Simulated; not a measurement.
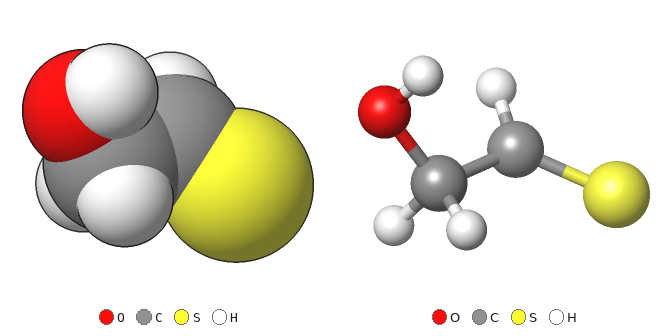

The same structure drawn twice, from different directions.

The geometry was computed by an optimisation with PBE-D4/def2-SVP. No frequency run is at hand to confirm it as a minimum.

Identify the structure.

Formula C2H4OS. The point group is C1. Coordination: 1 O bent; 1 C tetrahedral; 1 C trigonal planar.

Cost: the run behind this (8 atoms in its input) took 28 s of wall time on 2 threads of Arm Neoverse V2. The host was shared, and the program was a development build.
